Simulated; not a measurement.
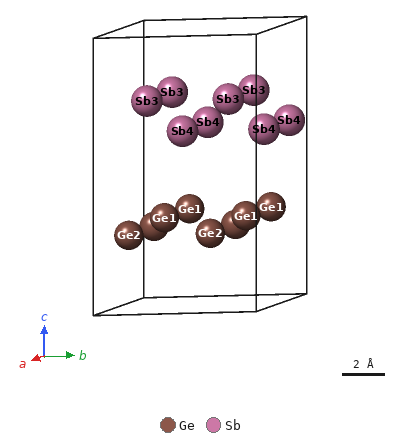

*The structure as given in the input (spheres-only view of the 2 × 2 repeat of the cell, with the vacuum cut short, seen slightly off an axis; atoms are numbered from 1 in the order of the input).*

## Run report: GeSb, single-point calculation

The run: single-point calculation of GeSb (slab, 4 atoms in the cell). Method and program: DFT PBE+D3(BJ), scalar-relativistic, plane waves, PAW, PAW set soft_1, no spin polarisation.

Figures and captions count atoms from 1; the log counts them from 0 in places.

**Input**
```yaml
crystal:
  lattice:
    - [4.0457706693, 0.0, 0.0]
    - [-2.0228853346, 3.5037401775, 0.0]
    - [0.0, 0.0, 19.8341998421]
  atoms:
    - { symbol: Ge, position: [0.3333333333, 0.6666666667, 0.2613798927] }
    - { symbol: Ge, position: [0.6666666667, 0.3333333333, 0.226880844] }
    - { symbol: Sb, position: [0.6666666667, 0.5555555556, 0.5563219051] }
    - { symbol: Sb, position: [0.3333333333, 0.8888888889, 0.4731353471] }
basis:
  ecutwfc: 420
kpoints:
  mp_grid: { grid: [9, 9, 1] }
hamiltonian:
  xc: pbe
  pseudopotentials: { kind: paw, paw: { folder: soft_1 } }
  dispersion: d3bj
scf:
  occupations: { method: gaussian, width: 0.1 }
output:
  forces: true
  eigenvalues: true
efield:
  axis: 3
  dipole_correction: true
  ramp_width: 0.04
```

Machine: 1 thread of Arm Neoverse V1, 24 GiB of memory available, shared host.

Launch command:
```bash
dft run input.yaml --threads 1 --pin off --max-ram 3072MiB --backend cpu --events-out ev --progress --plain --runs-dir out
```

**The program's output**
```
Engine: dft, aarch64-unknown-linux-gnu
Pseudopotentials: kind: paw
Pseudopotential: Ge, paw, valence charge 14, recommended cutoff 420 eV (normal), [file]
Pseudopotential: Sb, paw, valence charge 15, recommended cutoff 420 eV (normal), [file]
Functional definition: PBE
  parameter kappa = 0.804
  parameter beta = 0.06672455060314922
  exchange = pbe_x(kappa = kappa, mu = beta*pi^2/3)
  correlation = pbe_c(beta = beta)
Crystal: 4 atoms, lattice volume = 281.156 Å³
Basis set: ecut = 420 eV, 5539 PW (Γ), exchange–correlation on 60×60×270 points (8 copies of the dense FFT grid, shifted against one another)
Bands: 35, of which v1, the nominal top of the filled ones, is band 29 counted from 1 (28 counted from 0)
Symmetry: 1 space group operations
Space group: P1 (ITA 1), of the structure as read, at distance tolerance 6.6e-5 Å
k-points: 41 of 81 (time reversal used)
Non-local potential: Ge, projectors of the file, l = 0: 2, l = 1: 2, l = 2: 3, l = 3: 1
Non-local potential: Sb, projectors of the file, l = 0: 2, l = 1: 2, l = 2: 2, l = 3: 1
PAW form: soft (Blöchl's): semilocal exchange-correlation on the pseudo side does not see the compensation charge
PAW one-centre angular grid: Ge, 590 points (default); XC on 64 Gauss nodes
PAW one-centre angular grid: Sb, 590 points (default); XC on 64 Gauss nodes
Initial wavefunctions: pseudopotential atomic-orbital guess
Functional: x = pbe(κ = 0.804, μ = 0.2195149727645171), c = pbe(β = 0.06672455060314922)
iter 1 solved again at ethr=1.41e-3 eV; its pass at ethr=3.10e-3 eV (dr2=8.18e-1 eV) is discarded
SCF iter   1: F=—  HF=-21559.130948 eV  |F-HF|=—  |Δ(HF+E_count)|=         —  Δρ=1.55e-2  dr2=8.22e-1  ethr=1.41e-3  p=0.000 e·Å  D=1.01e-6 V/Å  ΔV_dip=-0.00 eV  dr2_dipole=3.88e-2  V_vac-E_F(+/−)=5.44/5.44 eV  ⟨swp⟩=1.0  Hψ=8173  notcnv=0
efield: sawtooth ramp at fractional position 0.8716 (placed from the atoms, in the widest stretch of the axis that holds none; the zero of the levels goes with the place), width 0.0400; the density the first Hamiltonian is built on has a dipole p = 0.000 e·Å; the dipole correction subtracts the counter field D = 1.01e-6 V/Å, which shifts the + side's vacuum level by -0.00 eV against the − side's; the planar-averaged density in the ramp window peaks in size at 8.7e-7 e/Å³
preconditioner: auto → LDOS  [insulator: Δε(μ)=0.163 eV  Ē_g=7.708 eV  σ=0.100 eV  W_gap=0.75  n_scr=54 (ndim 8)  ℏωp=9.4 eV  f_vac=0.490  D(μ)=0.42/eV (n_scr^D=2)  ε∞_Penn≈2.5  β→1.0]
SCF iter   2: F=—  HF=-21559.001081 eV  |F-HF|=—  |Δ(HF+E_count)|=   1.30e-1  Δρ=3.44e-3  dr2=1.01e-1  ethr=1.41e-3  p=0.027 e·Å  D=1.74e-2 V/Å  ΔV_dip=-0.34 eV  dr2_dipole=1.24e-2  V_vac-E_F(+/−)=3.94/4.29 eV  ⟨swp⟩=3.9  Hψ=3216  notcnv=0  defer=26
SCF iter   3: F=—  HF=-21559.079981 eV  |F-HF|=—  |Δ(HF+E_count)|=   7.89e-2  Δρ=5.02e-3  dr2=8.09e-1  ethr=1.74e-4  p=-0.054 e·Å  D=-3.49e-2 V/Å  ΔV_dip=0.69 eV  dr2_dipole=1.70e-1  V_vac-E_F(+/−)=5.24/4.55 eV  ⟨swp⟩=3.0  Hψ=3122  notcnv=0  defer=50  recentre
SCF iter   4: F=—  HF=-21558.977348 eV  |F-HF|=—  |Δ(HF+E_count)|=   1.03e-1  Δρ=1.08e-3  dr2=8.38e-3  ethr=1.74e-4  p=0.013 e·Å  D=8.18e-3 V/Å  ΔV_dip=-0.16 eV  dr2_dipole=1.72e-3  V_vac-E_F(+/−)=4.33/4.49 eV  ⟨swp⟩=3.0  Hψ=2853  notcnv=0  defer=50
SCF iter   5: F=—  HF=-21558.976797 eV  |F-HF|=—  |Δ(HF+E_count)|=   5.51e-4  Δρ=2.57e-4  dr2=3.21e-4  ethr=1.44e-5  p=0.005 e·Å  D=3.24e-3 V/Å  ΔV_dip=-0.06 eV  dr2_dipole=1.78e-6  V_vac-E_F(+/−)=4.44/4.50 eV  ⟨swp⟩=1.3  Hψ=1779  notcnv=0  defer=50
SCF iter   6: F=—  HF=-21558.976757 eV  |F-HF|=—  |Δ(HF+E_count)|=   4.05e-5  Δρ=7.02e-5  dr2=1.27e-5  ethr=5.54e-7  p=0.005 e·Å  D=3.06e-3 V/Å  ΔV_dip=-0.06 eV  dr2_dipole=4.55e-6  V_vac-E_F(+/−)=4.44/4.50 eV  ⟨swp⟩=2.0  Hψ=2456  notcnv=0  defer=50
SCF iter   7: F=—  HF=-21558.976784 eV  |F-HF|=—  |Δ(HF+E_count)|=   2.76e-5  Δρ=1.82e-5  dr2=1.98e-6  ethr=2.19e-8  p=0.006 e·Å  D=3.58e-3 V/Å  ΔV_dip=-0.07 eV  dr2_dipole=6.05e-8  V_vac-E_F(+/−)=4.43/4.50 eV  ⟨swp⟩=2.0  Hψ=1756  notcnv=0  defer=50
SCF iter   8: F=-21558.976785 eV  HF=-21558.976785 eV  |F-HF|=6.65e-8  |Δ(HF+E_count)|=   3.55e-7  Δρ=4.89e-6  dr2=6.01e-8  ethr=1.72e-10  p=0.006 e·Å  D=3.58e-3 V/Å  ΔV_dip=-0.07 eV  dr2_dipole=2.31e-9  V_vac-E_F(+/−)=4.43/4.50 eV  ⟨swp⟩=11.3  Hψ=7655  notcnv=0
SCF 1 converged in 8 iterations: F = -21558.976785 eV  dr2 = 6.01e-8
  greatest PAW one-centre occupation: 0.998 electrons in one spin orbital (limit 2), on the Ge atom at site 0 (counted from 0), in its partial waves of l = 2
SCF converged after 8 iterations
Free energy (F): -21558.976785 eV
Harris-Foulkes:  -21558.976785 eV  (|F-HF|=6.65e-8)
Internal energy: -21558.974027 eV  (E = F + TS)
E sigma→0 (E₀):  -21558.975406 eV
Entropy (-TS):   -0.002758 eV (-0.689 meV/atom)
Fermi energy:    0.675129 eV
Dipole field:    D = 0.003631 V/Å  (p = 0.005641 e·Å, saw-weighted, corrected)
Work function:   Φ+ = 4.4313 eV   Φ− = 4.5033 eV
Levels:          The Fermi level and band energies are counted from a zero that moves with the ramp; work functions are not
--- Per-component energies (eV) ---
  E_band       = -1111.797993
  E_kinetic    = 507.343608
  E_local      = -28126.605252  (includes V_loc(G=0)·N_el)
  E_nonlocal   = 1211.416372
  E_hartree    = 13446.968795
  E_xc         = -338.710560
  E_vxc        = -308.199484  (∫ρ·V_xc dr)
  E_paw        = -13109.747692  (= ΣΔE_a)
  E_vpaw       = -1289.714029  (= ΣTr[D̂ρ^β])
  E_aug_tail   = 0.000302  (compensation charges beyond the density's cutoff)
  E_efield     = 0.000010  (sawtooth field / dipole correction)
  E_vefield    = 0.031373  (∫n·V_field dr)
  E_ewald      = 4851.305113
  E_disp       = -0.944725  (pairwise vdW)
  E_smearing   = -0.002758  (= −TS)
  E_closure    = 0.000000  (closes the sum)
  Σ components = -21558.976785   (vs F -21558.976785, Δ=0.00e0)
--- Forces (eV/Å), atoms counted from 1 ---
  atom   1  Ge    -0.00368889    -0.00074856     0.10931577
  atom   2  Ge     0.00095613     0.01275809     0.03676248
  atom   3  Sb    -0.00376025     0.00323379     0.06028860
  atom   4  Sb     0.00649329    -0.01524329    -0.20643159
  max |Σ_I F_I| component: 6.47e-5 eV/Å
--- Band table (eV; the first three rows and the last of 41) ---
  k-point 0: bands = ["-28.2624", "-28.2622", "-28.1824", "-28.1824", "-28.1419", "-28.0675", "-28.0674", "-28.0312", "-27.9823", "-27.9821", "-23.8164", "-23.8155", "-23.7691", "-23.7682", "-23.7670", "-23.6991", "-23.5894", "-23.5884", "-23.5543", "-23.5535", "-11.1489", "-10.5470", "-6.0927", "-2.8683", "-0.4090", "0.2230", "0.2243", "0.4531", "0.4544", "1.1801", "2.1344", "3.2397", "3.2494", "3.3630", "4.5431"]
  k-point 1: bands = ["-28.2612", "-28.2556", "-28.1817", "-28.1782", "-28.1398", "-28.0704", "-28.0679", "-28.0329", "-27.9903", "-27.9825", "-23.8219", "-23.8210", "-23.7803", "-23.7617", "-23.7517", "-23.6916", "-23.6023", "-23.6015", "-23.5455", "-23.5416", "-11.0107", "-10.4130", "-6.0724", "-2.9961", "-1.0212", "-0.6827", "-0.2861", "-0.0401", "0.1493", "2.3388", "2.5469", "3.0851", "3.5253", "3.6806", "4.4616"]
  k-point 2: bands = ["-28.2586", "-28.2364", "-28.1800", "-28.1663", "-28.1326", "-28.0788", "-28.0700", "-28.0377", "-28.0122", "-27.9835", "-23.8314", "-23.8287", "-23.7923", "-23.7495", "-23.7371", "-23.6721", "-23.6234", "-23.6212", "-23.5369", "-23.5227", "-10.6043", "-10.0171", "-6.1246", "-3.9013", "-2.1372", "-1.4841", "-0.5627", "-0.4204", "-0.2292", "1.8340", "2.5545", "3.1515", "3.8983", "4.1346", "5.1169"]
  k-point 40: bands = ["-28.2544", "-28.1946", "-28.1676", "-28.1425", "-28.1119", "-28.1047", "-28.0778", "-28.0673", "-28.0418", "-27.9864", "-23.8431", "-23.8301", "-23.8124", "-23.7392", "-23.7149", "-23.6544", "-23.6438", "-23.6288", "-23.5510", "-23.4905", "-9.5019", "-8.9230", "-6.9945", "-6.0356", "-2.8010", "-1.7842", "-1.7154", "-0.8892", "-0.5062", "1.8122", "2.2513", "3.1656", "3.3086", "3.7427", "5.6988"]
```

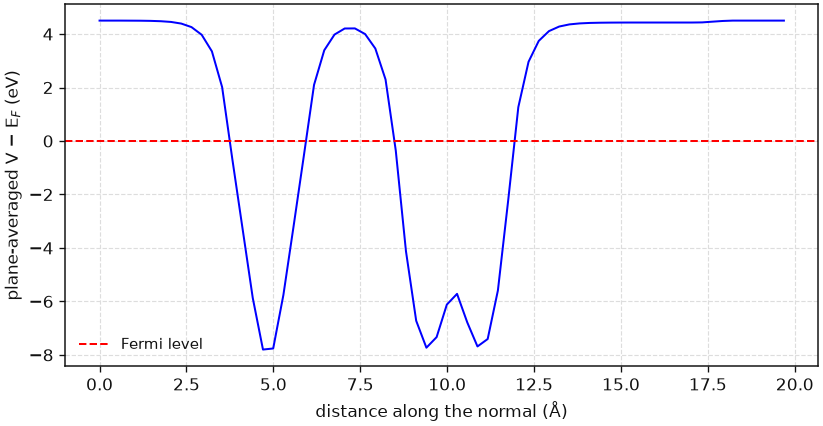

*Plane average of the electrostatic potential energy of an electron across the cell, from the Fermi level.*

The vacuum level lies 4.43 eV above the Fermi level on the upper side and 4.50 eV on the lower.

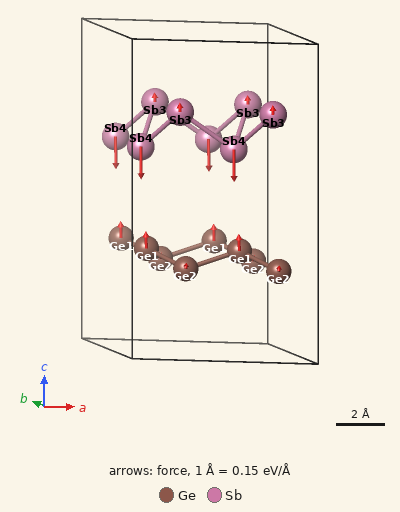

*Forces on the atoms as red arrows (ball-and-stick view of the 2 × 2 repeat of the cell, with the vacuum cut short, seen slightly off an axis; atoms are numbered from 1 in the order of the input).*

The largest act on Sb4 (0.21 eV/Å); Ge1 (0.11 eV/Å). The geometry is not a stationary point of this energy.

**Summary**

- outcome: converged
- electrons treated: 58
- free energy: −21558.9768 eV
- work function, top face: 4.43 eV
- work function, bottom face: 4.50 eV
- Fermi energy: 0.675 eV
- gap on the k-point mesh: 0.02 eV
- work function (upper face): 4.43 eV
- largest force (length of the vector): 0.207 eV/Å
- wall time: 40 s
- peak memory: 0.59 GiB
